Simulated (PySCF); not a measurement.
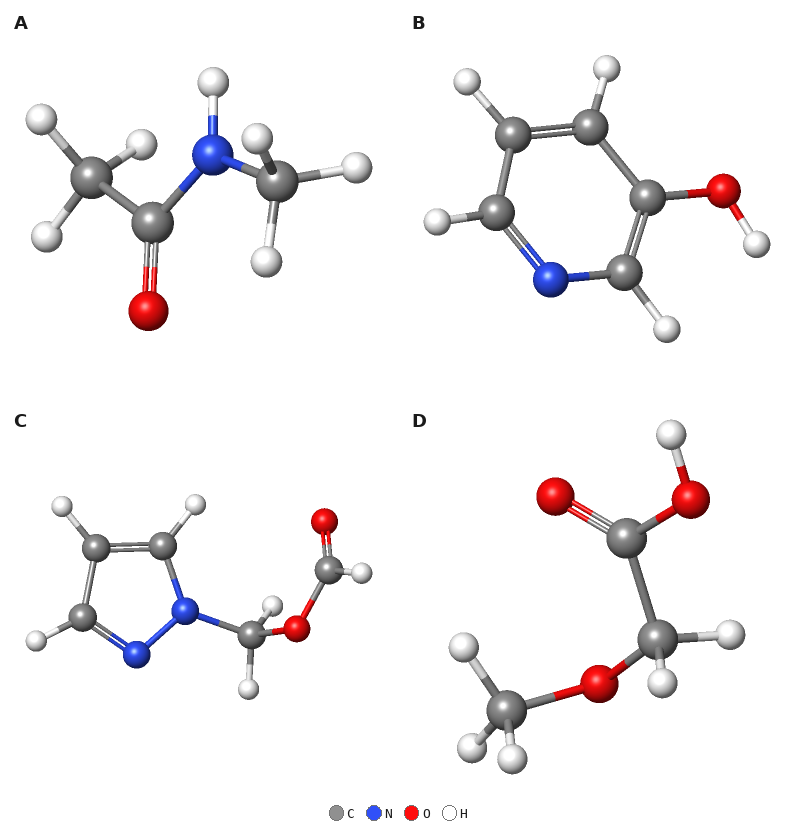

(Drawn from a calculation with PySCF.)

```xyz
12
charge 0, multiplicity 1
C     1.8874    0.0567   -0.0417
N     0.4832    0.2624   -0.2976
C    -0.4888   -0.3638    0.4081
C    -1.8894    0.0075   -0.0373
O    -0.2522   -1.1414    1.3058
H     2.3876   -0.3543   -0.9211
H     2.3722    0.9934    0.2407
H     1.9648   -0.6517    0.7817
H     0.2292    0.8997   -1.0348
H    -2.0262   -0.2340   -1.0889
H    -2.6102   -0.5483    0.5541
H    -2.0565    1.0729    0.1050
```

Which picture belongs to the input above?

A. The file holds C3H7NO, `CNC(C)=O`.

Run times: 4 timed runs behind this (inputs of 12 to 15 atoms) took 16 to 51 s of wall time each, on one thread (processor not recorded).
